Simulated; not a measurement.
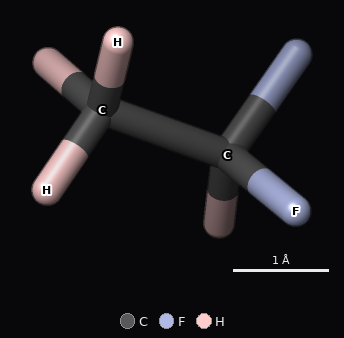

**Figure 1.** The starting structure (stick view, seen at a tilt).

**Geometry relaxation of C2H4F2**

C2H4F2, computed with B3LYP/6-31G*, RKS.

The geometry comes from this level: PBE0-D4/def2-TZVP. Figures and captions count atoms from 1; the log counts them from 0 in places.

**Log**
```
The last accepted step is kept in runs//last_step.txt (removed where the run ends without a failure and the disk answers)
Functional definition: B3LYP
  name "B3LYP"
  parameter a0 = 0.2
  parameter ax = 0.72
  parameter ac = 0.81
  exchange = (1 - a0 - ax)*slater_x + ax*b88_x + a0*exact_x
  correlation = (1 - ac)*vwn_rpa_c + ac*lyp_c
436 factors; integrals over basis functions are off by at most 1.1e-1 eV
mean field evaluation 1: about -7569.5189 eV, gradient 4.2e1 eV
mean field evaluation 2: about -7568.8842 eV, gradient 4.6e1 eV
mean field evaluation 4: about -7572.9626 eV, gradient 1.8e0 eV
mean field evaluation 8: about -7572.9657 eV, gradient 7.7e-2 eV
mean field -7572.96568281 eV, -278.3013557027 hartree, gradient 6.8e-5 eV, S^2 0.000000; 0 other end points of the search recorded, 0 dependent functions left out
the calculation of the forces begins
reference -7572.96581853 eV, -278.3013606905 hartree; 17, 17 occupied and 51, 51 virtual orbitals, 436 factors
relax step   1: F+E_penalty+E_count = -7572.96568281 eV  Δ(F+E_penalty+E_count) = +0.000e0 eV  max|allowed force component| = 4.731e-1 eV/Å  Δτ_max = 0.0000 Å  (23 SCF iters, accepted)
these checks for a lower state are left out or cut short: starts, cluster_reference, orbital_swaps, neighbouring_geometries, increment
436 factors; integrals over basis functions are off by at most 1.1e-1 eV
mean field evaluation 16: about -7572.9758 eV, gradient 1.7e-3 eV
mean field -7572.97309453 eV, -278.3016280784 hartree, gradient 3.4e-5 eV, S^2 0.000000; 0 other end points of the search recorded, 0 dependent functions left out
the calculation of the forces begins
reference -7572.97323036 eV, -278.3016330701 hartree; 17, 17 occupied and 51, 51 virtual orbitals, 436 factors
relax step   2: F+E_penalty+E_count = -7572.97309453 eV  Δ(F+E_penalty+E_count) = -7.412e-3 eV  max|allowed force component| = 1.652e-1 eV/Å  Δτ_max = 0.0087 Å  (23 SCF iters, accepted)
these checks for a lower state are left out or cut short: starts, cluster_reference, orbital_swaps, neighbouring_geometries, increment
436 factors; integrals over basis functions are off by at most 1.1e-1 eV
mean field -7572.97412501 eV, -278.3016659478 hartree, gradient 3.3e-5 eV, S^2 0.000000; 0 other end points of the search recorded, 0 dependent functions left out
the calculation of the forces begins
reference -7572.97426088 eV, -278.3016709410 hartree; 17, 17 occupied and 51, 51 virtual orbitals, 436 factors
relax step   3: F+E_penalty+E_count = -7572.97412501 eV  Δ(F+E_penalty+E_count) = -1.030e-3 eV  max|allowed force component| = 1.923e-2 eV/Å  Δτ_max = 0.0050 Å  (24 SCF iters, accepted)
these checks for a lower state are left out or cut short: starts, cluster_reference, orbital_swaps, neighbouring_geometries, increment
436 factors; integrals over basis functions are off by at most 1.1e-1 eV
mean field -7572.97414404 eV, -278.3016666471 hartree, gradient 1.3e-5 eV, S^2 0.000000; 0 other end points of the search recorded, 0 dependent functions left out
the calculation of the forces begins
reference -7572.97427990 eV, -278.3016716399 hartree; 17, 17 occupied and 51, 51 virtual orbitals, 436 factors
relax step   4: F+E_penalty+E_count = -7572.97414404 eV  Δ(F+E_penalty+E_count) = -1.903e-5 eV  max|allowed force component| = 5.238e-3 eV/Å  Δτ_max = 0.0011 Å  (18 SCF iters, accepted)
these checks for a lower state are left out or cut short: starts, cluster_reference, orbital_swaps, neighbouring_geometries, increment
436 factors; integrals over basis functions are off by at most 1.1e-1 eV
mean field evaluation 32: about -7572.9741 eV, gradient 1.8e-5 eV
mean field -7572.97414566 eV, -278.3016667069 hartree, gradient 1.8e-5 eV, S^2 0.000000; 0 other end points of the search recorded, 0 dependent functions left out
the calculation of the forces begins
reference -7572.97428153 eV, -278.3016716998 hartree; 17, 17 occupied and 51, 51 virtual orbitals, 436 factors
relax step   5: F+E_penalty+E_count = -7572.97414566 eV  Δ(F+E_penalty+E_count) = -1.629e-6 eV  max|allowed force component| = 1.437e-3 eV/Å  Δτ_max = 0.0004 Å  (17 SCF iters, accepted)
```

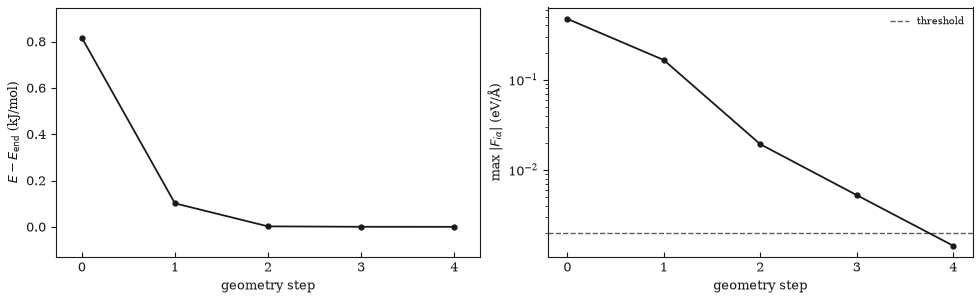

**Figure 2.** Progress of the relaxation, step by step (the first geometry is step 0 here and step 1 in the log). After 4 geometry steps the energy has fallen by 0.82 kJ/mol. Largest force component: 0.47 eV/Å at the start, 0.0014 eV/Å at the end. The largest moves after the best rigid fit, 0.013 Å, are those of F3 and F4. Largest moves by element: F 0.013 Å, H 0.010 Å, C 0.009 Å. Among the contacts that change: C1–C2 1.497 → 1.508 Å, C2–F3 1.361 → 1.370 Å. (Atoms are counted from 1 in the order of the input.)

```
436 factors; integrals over basis functions are off by at most 1.1e-1 eV
mean field -7572.97414566 eV, -278.3016667069 hartree, gradient 1.8e-5 eV, S^2 0.000000; 1 other end points of the search recorded, 0 dependent functions left out
the calculation of the forces begins
reference -7572.97428153 eV, -278.3016716998 hartree; 17, 17 occupied and 51, 51 virtual orbitals, 436 factors
Total energy: -7572.97428153 eV, -278.3016716998 hartree
Atom 0 at     0.000643     0.779880     0.024395 Å, force    -0.000716    -0.000949     0.000217 eV/Å
Atom 1 at    -0.053652    -0.726913    -0.007949 Å, force     0.001437     0.000261    -0.000550 eV/Å
Atom 2 at     0.932662    -1.246306     0.789350 Å, force    -0.000717     0.000217    -0.000354 eV/Å
Atom 3 at     0.167493    -1.174219    -1.284384 Å, force    -0.000240     0.000182     0.000773 eV/Å
Atom 4 at     0.982256     1.112031    -0.326086 Å, force     0.000027    -0.000169    -0.000055 eV/Å
Atom 5 at    -0.155859     1.142054     1.044541 Å, force     0.000121     0.000358    -0.000129 eV/Å
Atom 6 at    -0.771933     1.200096    -0.625918 Å, force     0.000146     0.000374     0.000101 eV/Å
Atom 7 at    -1.009510    -1.143823     0.330251 Å, force    -0.000058    -0.000273    -0.000003 eV/Å
Dipole moment:    -0.261510     0.292698     0.106668 e Å
```

**Trajectory as extended XYZ (Å, eV, eV/Å), 5 frames, from step=1 to step=5**
```
8
Properties=species:S:1:pos:R:3:forces:R:3 step=1 energy=-7572.96568
C     0.0033    0.7776    0.0233   -0.0447   0.1552   0.0250
C    -0.0520   -0.7182   -0.0082   -0.2379  -0.2042   0.0776
F     0.9255   -1.2434    0.7791    0.3277  -0.1104   0.3378
F     0.1682   -1.1721   -1.2719    0.0274  -0.0816  -0.4731
H     0.9814    1.1119   -0.3254    0.0890   0.0414  -0.0320
H    -0.1572    1.1328    1.0418   -0.0029   0.0795   0.0962
H    -0.7710    1.1906   -0.6240   -0.0643   0.0859  -0.0677
H    -1.0061   -1.1364    0.3295   -0.0943   0.0341   0.0361
8
Properties=species:S:1:pos:R:3:forces:R:3 step=2 energy=-7572.97310
C     0.0013    0.7779    0.0241    0.0030   0.0899   0.0030
C    -0.0517   -0.7250   -0.0086   -0.1358  -0.0381   0.0471
F     0.9309   -1.2461    0.7854    0.1156  -0.0458   0.1173
F     0.1683   -1.1743   -1.2803    0.0108  -0.0354  -0.1652
H     0.9813    1.1127   -0.3255    0.0295   0.0121  -0.0108
H    -0.1569    1.1390    1.0435    0.0005   0.0128   0.0280
H    -0.7718    1.1969   -0.6249   -0.0181   0.0149  -0.0212
H    -1.0092   -1.1382    0.3305   -0.0056  -0.0103   0.0018
8
Properties=species:S:1:pos:R:3:forces:R:3 step=3 energy=-7572.97412
C     0.0009    0.7795    0.0243   -0.0025   0.0100   0.0013
C    -0.0534   -0.7274   -0.0080   -0.0109   0.0192   0.0042
F     0.9327   -1.2467    0.7888    0.0068  -0.0069   0.0113
F     0.1676   -1.1747   -1.2840   -0.0021  -0.0060  -0.0131
H     0.9822    1.1134   -0.3259   -0.0028  -0.0092   0.0006
H    -0.1560    1.1419    1.0444    0.0004  -0.0025  -0.0010
H    -0.7718    1.1999   -0.6258    0.0009  -0.0026   0.0004
H    -1.0101   -1.1431    0.3306    0.0101  -0.0019  -0.0038
8
Properties=species:S:1:pos:R:3:forces:R:3 step=4 energy=-7572.97414
C     0.0007    0.7799    0.0244    0.0016   0.0001  -0.0006
C    -0.0534   -0.7270   -0.0080   -0.0052   0.0024   0.0019
F     0.9327   -1.2466    0.7893    0.0001   0.0011   0.0000
F     0.1675   -1.1745   -1.2844    0.0002   0.0012   0.0001
H     0.9822    1.1124   -0.3260   -0.0004  -0.0007   0.0000
H    -0.1560    1.1421    1.0446    0.0004  -0.0011  -0.0011
H    -0.7720    1.2001   -0.6259    0.0010  -0.0011   0.0006
H    -1.0095   -1.1434    0.3303    0.0023  -0.0018  -0.0009
8
Properties=species:S:1:pos:R:3:forces:R:3 step=5 energy=-7572.97415
C     0.0006    0.7799    0.0244   -0.0007  -0.0009   0.0002
C    -0.0537   -0.7269   -0.0079    0.0014   0.0003  -0.0006
F     0.9327   -1.2463    0.7893   -0.0007   0.0002  -0.0004
F     0.1675   -1.1742   -1.2844   -0.0002   0.0002   0.0008
H     0.9823    1.1120   -0.3261    0.0000  -0.0002  -0.0001
H    -0.1559    1.1421    1.0445    0.0001   0.0004  -0.0001
H    -0.7719    1.2001   -0.6259    0.0001   0.0004   0.0001
H    -1.0095   -1.1438    0.3303   -0.0001  -0.0003   0.0000
```

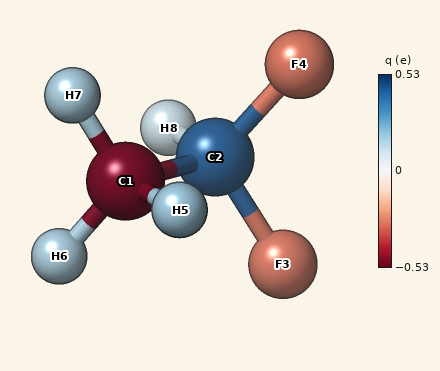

**Figure 3.** Mulliken charges, as the colour of each atom (ball-and-stick view, seen at a tilt; atoms are numbered from 1 in the order of the input). By element: C −0.50 to +0.46, F −0.29 and H +0.12 to +0.18 e.

The run was set up as follows.

**The input**
```yaml
crystal:
  periodic: [false, false, false]
  atoms:
    - symbol: C
      position_ang: [0.003300, 0.777600, 0.023300]
    - symbol: C
      position_ang: [-0.052000, -0.718200, -0.008200]
    - symbol: F
      position_ang: [0.925500, -1.243400, 0.779100]
    - symbol: F
      position_ang: [0.168200, -1.172100, -1.271900]
    - symbol: H
      position_ang: [0.981400, 1.111900, -0.325400]
    - symbol: H
      position_ang: [-0.157200, 1.132800, 1.041800]
    - symbol: H
      position_ang: [-0.771000, 1.190600, -0.624000]
    - symbol: H
      position_ang: [-1.006100, -1.136400, 0.329500]
basis:
  gaussian:
    orbitals: "6-31G*"
    fitting: {mean_field: cc-pVTZ-jkfit}
hamiltonian:
  xc: {name: B3LYP}
relax:
  f_tol: 0.002
```

Launched with:
```bash
dft run run.yaml --threads 1 --pin off --max-ram 3480MiB --events-out events.jsonl --progress --plain --runs-dir runs
```

**Results in brief**

| quantity | value |
| --- | --- |
| outcome | converged |
| total energy | −278.301672 hartree |
| basis functions | 68 |
| largest force | 0.002 eV/Å |
| SCF solution under orbital rotations | stable |
| dipole moment | 1.95 D |
| hardware | 1 thread of Arm Neoverse V1, 24 GiB of memory available, shared host |
| wall time | 8.4 s |
| peak memory | 0.11 GiB |
